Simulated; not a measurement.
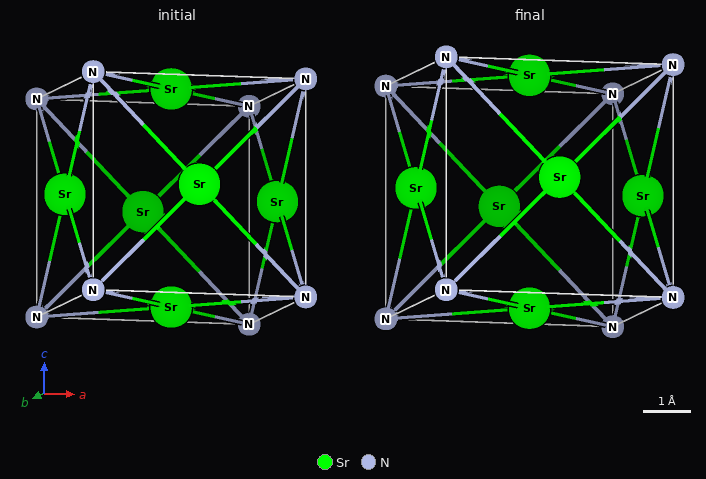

The structure of crystalline Sr₃N (built on the Cu3Au (L1_2)_221 type) before (left) and after (right) a relaxation, at one scale.

Style: ball-and-stick. Shown: the cell of the calculation, from a free direction.

Case: Cu3Au (L1_2) type (Pm-3m, No. 221).

These are results of DFT PBE, scalar-relativistic, plane waves, PAW, not measurements. Set-up: plane-wave cutoff 420 eV; k-point mesh 10 × 10 × 10; occupations gaussian; smearing width 0.1 eV; no spin polarisation; cell and atoms relaxed; force threshold 0.01 eV/Å; at most 80 steps.

Summarise the run.

Answer. The run was cut off at its time limit before the relaxation converged, so the last structure is only a point on the way. No atom moves by more than 0.005 Å relative to the cell. The volume changes by +21.7 %, with a = b = c 4.679 → 4.996 Å (+6.8 %). Some distances before and after: Sr–Sr 3.309 → 3.533 Å, N–Sr 3.309 → 3.533 Å. The space group stays Pm-3m (No. 221). After 4 accepted moves (5 points after the start) the energy has fallen by 0.230 eV per cell of the calculation. All forces vanish by symmetry, so only the cell relaxes. Pressure: 3.86 GPa at the start and 0.02 GPa at the end. The SCF was repeated once at an unchanged geometry on a basis and grid sized afresh for the cell, which shifted the energy by 23.5 meV per cell of the calculation at most.

Cost: the PBE cell relaxation behind this (4 atoms in its input) was stopped at its time limit after 60 s of wall time on one thread of Arm Neoverse V1, with a peak memory of 0.44 GiB. The command was `dft run input.yaml --threads 1 --pin off --max-ram 2560MiB --backend cpu --events-out ev --progress --plain --runs-dir out`. The host was shared, so the time is rough. The program was a development build.
